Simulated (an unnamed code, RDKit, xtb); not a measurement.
# Which structure has the formula Si2H2ClO2?

Given the formula Si2H2ClO2 (odd number of electrons) and nothing else, which arrangement of the atoms is the most stable in the gas at 1000 K, and what are its properties?

Plan: many cheap relaxations first (GFN2-xTB), then density-functional screening, relaxation at r2SCAN-D4/def2-SVP, vibrations and a final energy. The numbers are computed, not measured.

10 further runs of the same task are left out: 1 that didn't finish, 9 set aside as unsound or not needed.

## (1) Candidates

A program enumerates the bonding patterns with one Lewis structure each (two rings at most, one unusual centre or charged pair), with their diastereomers. O–O, O–halogen and N–halogen bonds and N–N–N chains are not drawn. That gives 36 candidates.

c028 [O][Si](O)([SiH])Cl; c047 O=[Si](O)[SiH]Cl; c070 O[Si](Cl)O[SiH]; c077 [O][Si@H](Cl)[Si]O; c080 O=[SiH][Si](O)Cl; c131 Cl[Si]1O[SiH2]O1; c200 O=[Si-][OH+][SiH]Cl; c234 Cl[SiH]1O[SiH]O1; c238 [O][Si@]1(Cl)O[SiH2]1; c267 [O][SiH2][Si](=O)Cl; c305 O[Si]O[SiH]Cl; c336 [O][Si@H](Cl)[SiH]=O; c437 O[Si@@H]1O[Si]1Cl; c493 O=[Si][Si@H](O)Cl; c511 O[Si]1O[Si@@H]1Cl; c515 [O][Si](=O)[SiH2]Cl; c530 O[Si](O)=[Si]Cl; c531 Cl[Si]1O[SiH-][OH+]1; c554 O=[Si](Cl)O[SiH2]; c575 [O][Si@@H]1O[Si@@H]1Cl; c583 O/[Si]=[Si](\O)Cl; c695 [O][Si@-](=O)([SiH2+])Cl; c707 [O][SiH](O)[Si]Cl; c815 O[SiH]O[Si]Cl; c855 O=[SiH]O[SiH]Cl; c869 O/[Si]=[Si](/O)Cl; c887 O=[Si]O[SiH2]Cl; c898 [O][Si@H](Cl)O[SiH]; c930 [O][SiH2]O[Si]Cl; c937 O[Si@]1(Cl)O[SiH]1; c948 [O][Si@H]1O[Si@@H]1Cl; c961 O[Si-]1[OH+][Si]1Cl; c964 [OH2+][Si-]1O[Si]1Cl; c971 O=[Si][Si-]([OH2+])Cl; c991 O=[Si](Cl)[SiH]O; c997 [O][Si@H-](=O)[SiH+]Cl.

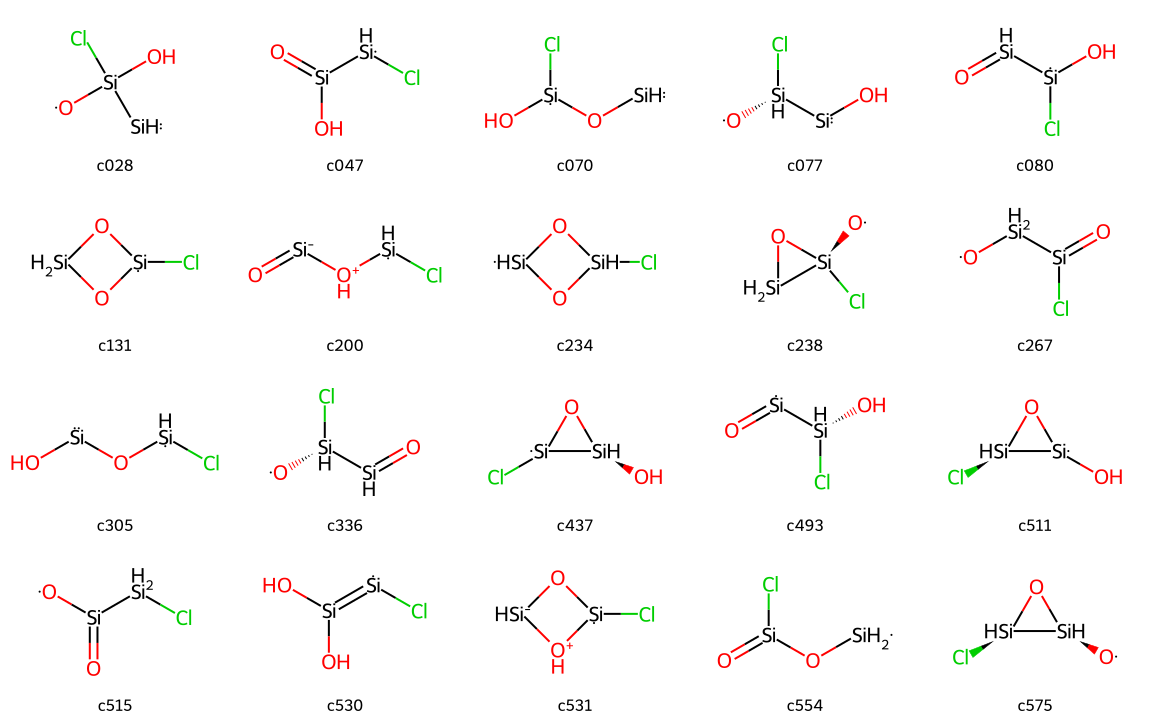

Structural formulas of the candidates (the first 20).

Candidates are built by distance geometry, with a force field where one applies, in up to four conformers (letters a to d). 3 starts with atoms placed at random are added, to find patterns that the rules miss.

## (2) Search with GFN2-xTB

All 102 starts are relaxed the same way. One of them, c695b (enumerated, embedded by distance geometry and UFF), in full:

start.xyz reads:

```xyz
7
c695b
Cl    -3.505573     0.763256     2.887345
O     -3.228361     2.979025     0.867617
O     -1.125374     2.470210     1.912576
Si    -2.485407     1.773487     1.383702
Si    -1.476232     0.142318     0.082364
H     -2.650725    -0.593755    -0.643311
H     -0.347085    -0.131704    -0.650581
```

Run with:

```console
xtb start.xyz --gfn 2 --opt --uhf 1
```

Output (excerpt; [...] marks lines left out):

```text
* xtb version 6.7.1
[...]
          :  # basis functions                  40          :
[...]
          :  # electrons                        29          :
[...]
          :  Hamiltonian                  GFN2-xTB          :
[...]
          :  net charge                          0          :
          :  unpaired electrons                  1          :
[...]
   *** convergence criteria satisfied after 32 iterations ***
[...]
   *** GEOMETRY OPTIMIZATION CONVERGED AFTER 32 ITERATIONS ***
[...]
   *** convergence criteria satisfied after 3 iterations ***
[...]
         ::                     SUMMARY                     ::
         :::::::::::::::::::::::::::::::::::::::::::::::::::::
         :: total energy             -17.265131861617 Eh    ::
         :: gradient norm              0.000520216950 Eh/a0 ::
         :: HOMO-LUMO gap              3.221296830531 eV    ::
         ::.................................................::
         :: SCC energy               -17.367485964020 Eh    ::
         :: -> isotropic ES            0.064496730407 Eh    ::
         :: -> anisotropic ES          0.020648442251 Eh    ::
         :: -> anisotropic XC         -0.026917608727 Eh    ::
         :: -> dispersion             -0.005655343886 Eh    ::
         :: repulsion energy           0.102354102403 Eh    ::
         :: add. restraining           0.000000000000 Eh    ::
         :: total charge               0.000000000000 e     ::
         :::::::::::::::::::::::::::::::::::::::::::::::::::::
[...]
        15        1.0000           -0.3564335              -9.6990 (HOMO)
        16                         -0.2380530              -6.4778 (LUMO)
[...]
     #   Z          covCN         q      C6AA      α(0)
     1  17          0.805    -0.140   103.412    15.556
     2   8          0.771    -0.363    20.991     6.141
     3   8          0.771    -0.362    20.974     6.138
     4  14          2.389     0.447   178.798    29.104
     5  14          3.492     0.475   101.563    19.520
     6   1          0.920    -0.028     3.585     2.961
     7   1          0.920    -0.029     3.607     2.970
[...]
     #   Z sym  total        # sym  WBO       # sym  WBO       # sym  WBO
 ---------------------------------------------------------------------------
     1  17      1.383 --     5      1.284
     2   8      2.308 --     4      2.120     3      0.108
     3   8      2.309 --     4      2.121     2      0.108
     4  14      4.610 --     3      2.121     2      2.120     5      0.359
     5  14      3.533 --     1      1.284     7      0.885     6      0.885
                             4      0.359
     6   1      0.998 --     5      0.885
     7   1      0.998 --     5      0.885
 ---------------------------------------------------------------------------
[...]
molecular dipole:
                 x           y           z       tot (Debye)
 q only:        0.205      -1.420      -0.693
   full:        0.140      -1.736      -0.561       4.651
molecular quadrupole (traceless):
[...]
          | TOTAL ENERGY              -17.265131861617 Eh   |
          | GRADIENT NORM               0.000520216950 Eh/α |
          | HOMO-LUMO GAP               3.221296830531 eV   |
           -------------------------------------------------
[...]
```

## (3) Distinct minima at GFN2-xTB

102 of the 102 relaxations converged; 37 ended on a minimum already found. 65 distinct structures remain, the lowest 22 here:

```csv
label,start,SMILES after,spin,energy (kcal/mol),note
c948b,drawn,O=[SiH]O[SiH]Cl,doublet,0.0,bonds changed
c855c,drawn,O=[SiH]O[SiH]Cl,doublet,0.0,
c855b,drawn,O=[SiH]O[SiH]Cl,doublet,0.3,
c575b,drawn,O=[SiH]O[SiH]Cl,doublet,0.4,bonds changed
c575a,drawn,O=[SiH]O[SiH]Cl,doublet,0.4,bonds changed
c887b,drawn,O=[Si]O[SiH2]Cl,doublet,5.8,
c887c,drawn,O=[Si]O[SiH2]Cl,doublet,5.9,
c887a,drawn,O=[Si]O[SiH2]Cl,doublet,6.2,
c898a,drawn,[Cl][SiH]1[O][SiH][O]1 ‡,doublet,8.2,bonds changed
c234b,drawn,[Cl][SiH]1[O][SiH][O]1 ‡,doublet,8.4,
c554b,drawn,O=[Si](Cl)O[SiH2],doublet,8.9,
c554c,drawn,O=[Si](Cl)O[SiH2],doublet,9.0,
c131a,drawn,[Cl][Si]1[O][SiH2][O]1 ‡,doublet,9.3,
c554a,drawn,O=[Si](Cl)O[SiH2],doublet,9.9,
c898b,drawn,[O][SiH]([Cl])[O][SiH] ‡,doublet,26.1,
c336c,drawn,[O][SiH][SiH]([O])[Cl] ‡,doublet,26.6,
c493b,drawn,O=[Si][Si@H](O)Cl,doublet,28.0,
c930b,drawn,[O][SiH2][O][Si][Cl] ‡,doublet,28.4,
c336b,drawn,[O][SiH][SiH]([O])[Cl] ‡,doublet,28.5,
c515a,drawn,[O][Si]([O])[SiH2][Cl] ‡,doublet,28.8,
c305c,drawn,O[Si]O[SiH]Cl,doublet,30.4,
c305b,drawn,O[Si]O[SiH]Cl,doublet,31.2,
```

‡ marks the bonded skeleton alone, with all bonds drawn single: no Lewis structure was assigned that passes a check against the bond lengths.

GFN2-xTB has no spin polarisation, so it can't rank spin states and is rough for open shells.

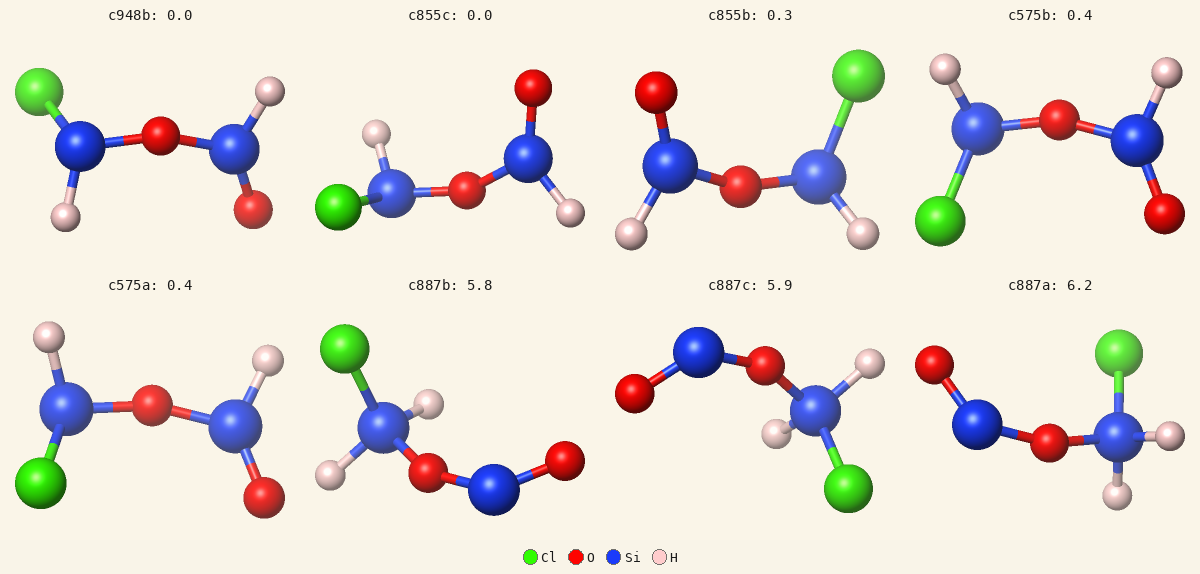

The 8 lowest minima that did not fall apart, with their GFN2-xTB energies in kcal/mol.

## (4) Screening with a density functional

A choice of the minima (the low ones first, few conformers of a pattern, up to a cap) and the lowest that fell apart get a single point at r2SCAN-D4/def2-SVP on the tight-binding geometry, and one at HF/STO-3G for comparison. Within 30 kcal/mol but not screened, among others: c855b, c575b, c575a, c887a, c554a. The first, c948b:

input.yaml reads:

```yaml
crystal:
  periodic: [false, false, false]
  atoms:
    - {symbol: Cl, position_ang: [-2.409879, 2.573440, -1.478880]}
    - {symbol: O, position_ang: [-3.321197, 0.276075, 2.742704]}
    - {symbol: O, position_ang: [-1.531090, 0.835886, 0.722010]}
    - {symbol: Si, position_ang: [-2.406878, -0.165987, 1.634102]}
    - {symbol: Si, position_ang: [-1.148191, 2.276669, 0.067789]}
    - {symbol: H, position_ang: [-2.034619, -1.447750, 1.095826]}
    - {symbol: H, position_ang: [-1.270808, 3.298027, 1.091858]}
basis:
  gaussian: {orbitals: def2-SVP}
magnetization: {spin_polarized: true, initial_magnetization: 1}
hamiltonian: {xc: {name: r2SCAN}, dispersion: d4}
scf: {lower_state_search: "off"}
output: {orbitals: {seedname: orbitals}}
```

Run with:

```console
dft run input.yaml --threads 2 --pin off --max-ram 4350MiB --events-out events.jsonl --progress --plain --runs-dir runs
```

Output (excerpt; [...] marks lines left out):

```text
Warning: RAYON_NUM_THREADS=2 ignored (pool sized by the plan → 2); use --threads N
Functional definition: r2SCAN
  name "r2SCAN"
[...]
989 factors; their error is unknown
[...]
mean field -32390.11810479 eV, -1190.3148855405 hartree, gradient 7.5e-6 eV, S^2 0.752179; 0 other end points of the search recorded, 0 dependent functions left out
reference -32390.11811525 eV, -1190.3148859247 hartree; 32, 31 occupied and 60, 61 virtual orbitals, 989 factors
Total energy: -32390.17031062 eV, -1190.3168040693 hartree
Checks for a lower state left out: stability, starts, cluster_reference, orbital_swaps, neighbouring_geometries, increment
```

Run time: 3.3 s. Hardware: 2 threads of Arm Neoverse V2, shared host.

Relative energies in kcal/mol, each column from its lowest structure that stays in one piece:

```csv
label,SMILES,spin,GFN2-xTB,HF/STO-3G,r2SCAN-D4/def2-SVP
c898a,[Cl][SiH]1[O][SiH][O]1 ‡,doublet,8.2,4.4,0.0
c234b,[Cl][SiH]1[O][SiH][O]1 ‡,doublet,8.4,5.2,0.2
c131a,[Cl][Si]1[O][SiH2][O]1 ‡,doublet,9.3,0.0,0.7
c887b,O=[Si]O[SiH2]Cl,doublet,5.8,42.1,29.0
c887c,O=[Si]O[SiH2]Cl,doublet,5.9,42.6,29.0
c948b,O=[SiH]O[SiH]Cl,doublet,0.0,65.6,35.3
c855c,O=[SiH]O[SiH]Cl,doublet,0.0,65.6,35.3
c554b,O=[Si](Cl)O[SiH2],doublet,8.9,72.5,38.3
c554c,O=[Si](Cl)O[SiH2],doublet,9.0,72.7,38.4
c493b,O=[Si][Si@H](O)Cl,doublet,28.0,57.8,54.5
c930b,[O][SiH2][O][Si][Cl] ‡,doublet,28.4,84.0,72.2
c898b,[O][SiH]([Cl])[O][SiH] ‡,doublet,26.1,108.8,72.9
c515a,[O][Si]([O])[SiH2][Cl] ‡,doublet,28.8,94.3,78.4
c336c,[O][SiH][SiH]([O])[Cl] ‡,doublet,26.6,88.6,84.7
c336b,[O][SiH][SiH]([O])[Cl] ‡,doublet,28.5,90.6,85.3
c695a,[O][Si][O].[SiH2][Cl] ‡,doublet,34.2,151.3,93.2
```

‡ marks the bonded skeleton alone, with all bonds drawn single: no Lewis structure was assigned that passes a check against the bond lengths.

Measured from c898a, GFN2-xTB misplaces c336c by 66 kcal/mol against r2SCAN-D4/def2-SVP, so minima dropped on its energies alone could hide the lowest isomer.

## (5) Refinement at r2SCAN-D4/def2-SVP

3 candidates are relaxed at r2SCAN-D4/def2-SVP (chosen among the lowest in one piece). The first, c898a:

input.yaml reads:

```yaml
crystal:
  periodic: [false, false, false]
  atoms:
    - {symbol: Cl, position_ang: [1.285919, -0.356325, -2.215384]}
    - {symbol: O, position_ang: [-1.437486, 0.475118, -1.155336]}
    - {symbol: O, position_ang: [-0.038498, -0.297544, 0.518492]}
    - {symbol: Si, position_ang: [0.196571, 0.585257, -0.869345]}
    - {symbol: Si, position_ang: [-1.707460, -0.398891, 0.265156]}
    - {symbol: H, position_ang: [0.580492, 1.938753, -0.567358]}
    - {symbol: H, position_ang: [-2.371102, 0.464330, 1.221957]}
basis:
  gaussian: {orbitals: def2-SVP}
magnetization: {spin_polarized: true, initial_magnetization: 1}
relax: {f_tol: 0.003}
hamiltonian: {xc: {name: r2SCAN}, dispersion: d4}
```

Run with:

```console
dft run input.yaml --threads 2 --pin off --max-ram 4350MiB --events-out events.jsonl --progress --plain --runs-dir runs
```

Output (excerpt; [...] marks lines left out):

```text
Warning: RAYON_NUM_THREADS=2 ignored (pool sized by the plan → 2); use --threads N
[...]
[... 2 set-up lines as earlier in the session ...]
[...]
989 factors; their error is unknown
[...]
mean field -32391.65006062 eV, -1190.3711838789 hartree, gradient 7.8e-5 eV, S^2 0.752724; 0 other end points of the search recorded, 0 dependent functions left out
[...]
reference -32391.65007083 eV, -1190.3711842539 hartree; 32, 31 occupied and 60, 61 virtual orbitals, 989 factors
relax step   1: F+E_penalty+E_count = -32391.69938710 eV  Δ(F+E_penalty+E_count) = +0.000e0 eV  max|allowed force component| = 1.267e0 eV/Å  Δτ_max = 0.0000 Å  (31 SCF iters, accepted)
[...]
relax step   6: F+E_penalty+E_count = -32391.93445364 eV  Δ(F+E_penalty+E_count) = +1.276e-5 eV  max|allowed force component| = 2.406e-2 eV/Å  Δτ_max = 0.0060 Å  (35 SCF iters, rejected (line search))
[...]
mean field -32391.88552897 eV, -1190.3798371810 hartree, gradient 1.1e-5 eV, S^2 0.752849; 1 other end points of the search recorded, 0 dependent functions left out
[...]
reference -32391.88553929 eV, -1190.3798375605 hartree; 32, 31 occupied and 60, 61 virtual orbitals, 989 factors
Total energy: -32391.93450769 eV, -1190.3816371158 hartree
Atom 0 at     1.318987    -0.370576    -2.250038 Å, force    -0.000131     0.000029     0.000093 eV/Å
Atom 1 at    -1.473156     0.523327    -1.163791 Å, force    -0.000292     0.000786     0.000835 eV/Å
Atom 2 at    -0.020915    -0.278674     0.573287 Å, force    -0.000413     0.000904     0.000677 eV/Å
Atom 3 at     0.184596     0.601325    -0.852967 Å, force    -0.000342    -0.000492     0.000010 eV/Å
Atom 4 at    -1.705658    -0.389897     0.269694 Å, force     0.000834     0.000019    -0.000761 eV/Å
Atom 5 at     0.719851     1.963465    -0.671577 Å, force     0.000512    -0.000448    -0.000610 eV/Å
Atom 6 at    -2.515269     0.361727     1.293574 Å, force    -0.000168    -0.000799    -0.000244 eV/Å
Dipole moment:    -0.145086     0.087916     0.161887 e Å
```

Run time: 56 s. Hardware: 2 threads of Arm Neoverse V2, shared host.

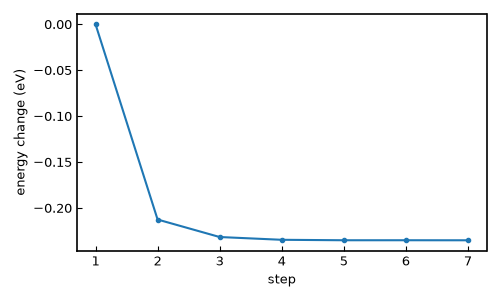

Energy along the run, all evaluated steps.

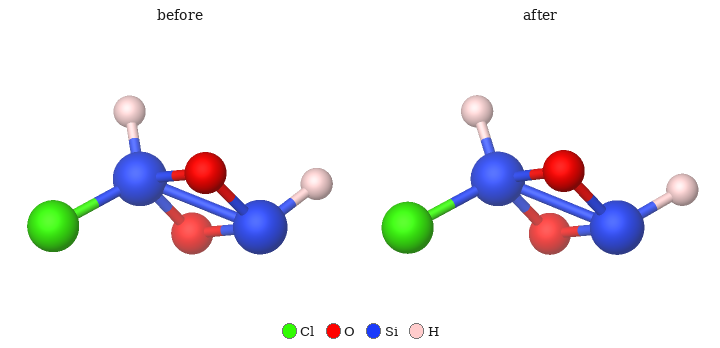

Before and after, at one scale.

After the run. Bond lengths: Cl1–Si4 2.045 Å, O2–Si4 1.688 Å, O3–Si4 1.688 Å, O2–Si5 1.715 Å, O3–Si5 1.715 Å, Si4–H6 1.475 Å, Si5–H7 1.506 Å. Some angles: Cl1–Si4–O2 113.4°, Cl1–Si4–O3 113.4°, O2–Si4–O3 90.7°, Si4–O2–Si5 90.2°, Si4–O3–Si5 90.2°, O2–Si5–O3 88.9°, Cl1–Si4–H6 108.8°, O2–Si4–H6 114.9°, O3–Si4–H6 114.9°, O2–Si5–H7 112.0°.

## (6) The relaxed candidates

```csv
label,spin,r2SCAN-D4/def2-SVP (kcal/mol),"r2SCAN-D4/def2-SVP, relaxed (kcal/mol)",time
c898a,doublet,0.0,0.0,56 s
c234b,doublet,0.2,0.1,48 s
c131a,doublet,0.7,0.5,56 s
```

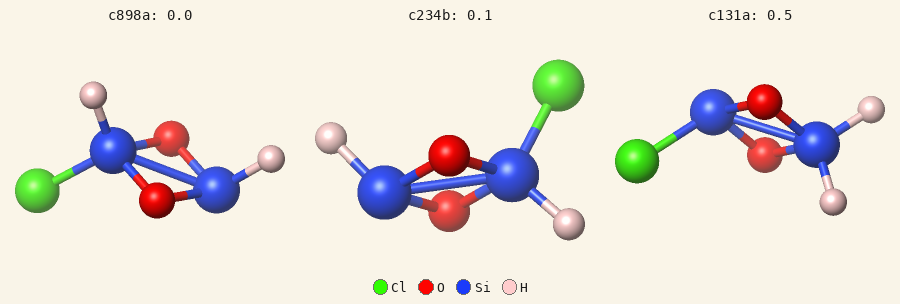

The relaxed structures, with energies at r2SCAN-D4/def2-SVP in kcal/mol.

## (7) Harmonic analysis of the finalists

The lowest few in one piece go on as finalists. Harmonic vibrations at r2SCAN-D4/def2-SVP test each finalist and give the zero-point energy and the thermal terms. The first, c898a:

input.yaml reads:

```yaml
crystal:
  periodic: [false, false, false]
  atoms:
    - {symbol: Cl, position_ang: [1.318987, -0.370576, -2.250038]}
    - {symbol: O, position_ang: [-1.473156, 0.523327, -1.163791]}
    - {symbol: O, position_ang: [-0.020915, -0.278674, 0.573287]}
    - {symbol: Si, position_ang: [0.184596, 0.601325, -0.852967]}
    - {symbol: Si, position_ang: [-1.705658, -0.389897, 0.269694]}
    - {symbol: H, position_ang: [0.719851, 1.963465, -0.671577]}
    - {symbol: H, position_ang: [-2.515269, 0.361727, 1.293574]}
basis:
  gaussian: {orbitals: def2-SVP}
magnetization: {spin_polarized: true, initial_magnetization: 1}
hamiltonian: {xc: {name: r2SCAN}, dispersion: d4}
scf: {lower_state_search: "off"}
phonons: {}
```

Run with:

```console
dft run input.yaml --threads 2 --pin off --max-ram 4350MiB --events-out events.jsonl --progress --plain --runs-dir runs
```

Output (excerpt; [...] marks lines left out):

```text
Warning: RAYON_NUM_THREADS=2 ignored (pool sized by the plan → 2); use --threads N
[... 2 set-up lines as earlier in the session ...]
[...]
989 factors; their error is unknown
[...]
mean field -32391.88553625 eV, -1190.3798374485 hartree, gradient 6.6e-6 eV, S^2 0.752849; 0 other end points of the search recorded, 0 dependent functions left out
[...]
reference -32391.88554657 eV, -1190.3798378280 hartree; 32, 31 occupied and 60, 61 virtual orbitals, 989 factors
[...]
989 factors; their error is unknown
mean field -32391.88551945 eV, -1190.3798368312 hartree, gradient 2.2e-6 eV, S^2 0.752849; 0 other end points of the search recorded, 0 dependent functions left out
[...]
reference -32391.88552977 eV, -1190.3798372106 hartree; 32, 31 occupied and 60, 61 virtual orbitals, 989 factors
[...]
989 factors; their error is unknown
[...]
Total energy: -32391.93451497 eV, -1190.3816373832 hartree
Atom 0 at     1.318987    -0.370576    -2.250038 Å, force    -0.000071     0.000009     0.000038 eV/Å
Atom 1 at    -1.473156     0.523327    -1.163791 Å, force    -0.000306     0.000769     0.000833 eV/Å
Atom 2 at    -0.020915    -0.278674     0.573287 Å, force    -0.000421     0.000891     0.000669 eV/Å
Atom 3 at     0.184596     0.601325    -0.852967 Å, force    -0.000390    -0.000484     0.000071 eV/Å
Atom 4 at    -1.705658    -0.389897     0.269694 Å, force     0.000828     0.000037    -0.000758 eV/Å
Atom 5 at     0.719851     1.963465    -0.671577 Å, force     0.000514    -0.000433    -0.000610 eV/Å
Atom 6 at    -2.515269     0.361727     1.293574 Å, force    -0.000154    -0.000789    -0.000242 eV/Å
Dipole moment:    -0.145087     0.087917     0.161888 e Å
Vibrations: 126.90 198.34 318.97 519.57 602.72 609.38 635.32 744.98 748.87 813.38 843.35 876.20 889.28 2113.47 2318.33 cm⁻¹, zero-point energy 0.766164 eV
Checks for a lower state left out: stability, starts, cluster_reference, orbital_swaps, neighbouring_geometries, increment
```

Wall time 2.3 min (2 threads of Arm Neoverse V2, shared host).

## (8) Zero-point energy and free-energy terms

At 1000 K and 1 atm, ideal gas, rigid rotor and harmonic oscillator:

```csv
label,SMILES,spin,point group,lowest mode (cm⁻¹),zero-point (kcal/mol),G − E (kcal/mol)
c898a,[Cl][SiH]1[O][SiH][O]1 ‡,doublet,Cs,127,17.7,-70.4
c234b,[Cl][SiH]1[O][SiH][O]1 ‡,doublet,Cs,125,17.7,-70.4
c131a,[Cl][Si]1[O][SiH2][O]1 ‡,doublet,Cs,119,18.0,-70.4
```

‡ marks the bonded skeleton alone, with all bonds drawn single: no Lewis structure was assigned that passes a check against the bond lengths.

[end of part 1 of 2]
